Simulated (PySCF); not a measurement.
**C4H12FPSi2: density, localisation and related maps**

```yaml
atoms:
  - { symbol: C, position_ang: [3.3629, 0.2154, -0.1868] }
  - { symbol: C, position_ang: [2.3731, 0.2575, 0.6916] }
  - { symbol: Si, position_ang: [0.8044, 1.2875, 0.5080] }
  - { symbol: Si, position_ang: [-0.9611, -0.1906, 0.0124] }
  - { symbol: C, position_ang: [-0.7775, -1.0373, -1.6952] }
  - { symbol: P, position_ang: [-1.4331, -1.8761, 1.4529] }
  - { symbol: C, position_ang: [-2.6212, 0.8046, -0.0442] }
  - { symbol: F, position_ang: [-2.4348, 1.9778, -0.7515] }
  - { symbol: H, position_ang: [4.2373, -0.4037, -0.0528] }
  - { symbol: H, position_ang: [3.3433, 0.8086, -1.0867] }
  - { symbol: H, position_ang: [2.4539, -0.3620, 1.5778] }
  - { symbol: H, position_ang: [1.0207, 2.2905, -0.5389] }
  - { symbol: H, position_ang: [0.5949, 1.9888, 1.7862] }
  - { symbol: H, position_ang: [-0.7612, -0.3017, -2.4941] }
  - { symbol: H, position_ang: [0.1465, -1.6070, -1.7504] }
  - { symbol: H, position_ang: [-1.5992, -1.7240, -1.8883] }
  - { symbol: H, position_ang: [-1.2202, -1.1249, 2.5965] }
  - { symbol: H, position_ang: [-0.1360, -2.3558, 1.4601] }
  - { symbol: H, position_ang: [-3.4266, 0.2653, -0.5483] }
  - { symbol: H, position_ang: [-2.9714, 1.0979, 0.9486] }
```

Geometry: GFN2-xTB.

Theory: PySCF 2.14.0, PBE0/pcSseg-1, SCF density, gas phase, non-relativistic.

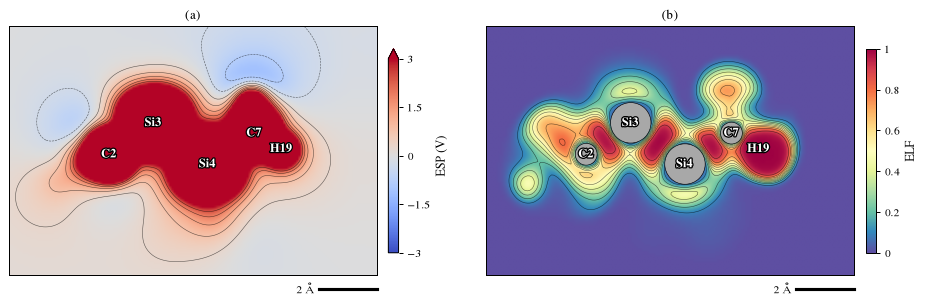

Figure 1. (a) electrostatic potential; (b) ELF on the plane of atoms C2, Si3 and Si4. Grey discs cover the atomic cores in the ELF map.

**Describe what can be read from this map.**

The section cuts through C, Si and H sites. C–Si (1.89 Å): the ELF peaks at about 0.95 between the atoms: a covalent bond. Si–Si (2.36 Å): the ELF peaks at about 1 between the atoms (a shared electron pair). C–H (1.09 Å): the ELF climbs to about 1 towards the hydrogen, as it does in any bond to H; an ordinary covalent bond to hydrogen. C–Si (1.94 Å): the ELF peaks at about 1 between the atoms: a covalent bond. In this plane, outside the dense part of the molecule, the potential is most negative (−1.1 V) near F8, which lies off the plane.

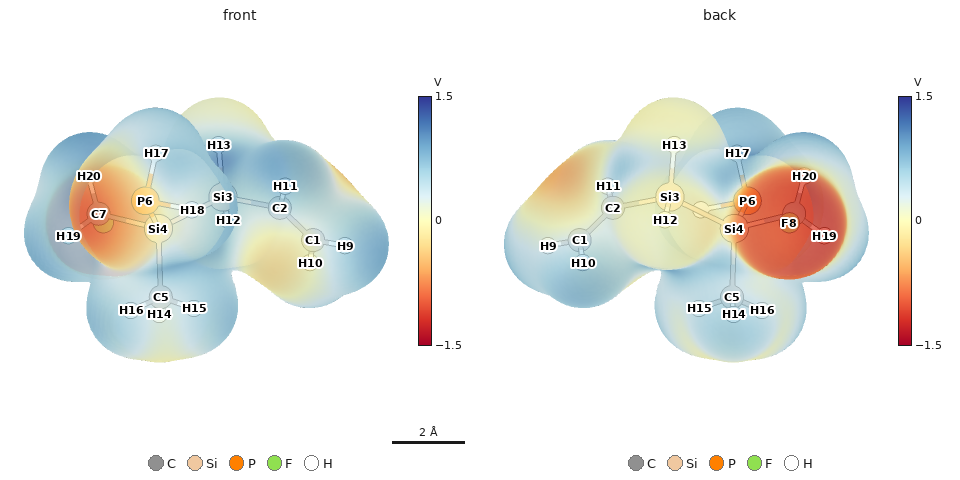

Figure 2. The electrostatic potential painted on the density surface at 0.002 e/bohr³, seen from the front and from behind; red is negative and blue positive.

**Which sites attract a positive test charge, and which a negative one?**

A positive charge is drawn to the negative regions and a negative charge to the positive ones. The most negative region (about −1.1 V) lies over F8, the most positive (about +1.0 V) over the C, H, P and Si atoms.

Run time: the PBE0/pcSseg-1 NMR shielding run behind this (20 atoms in its input) took 91 s (wall time) on one thread of Arm Neoverse N1, with a peak memory of 1 GiB. The host was shared, so the time is rough.
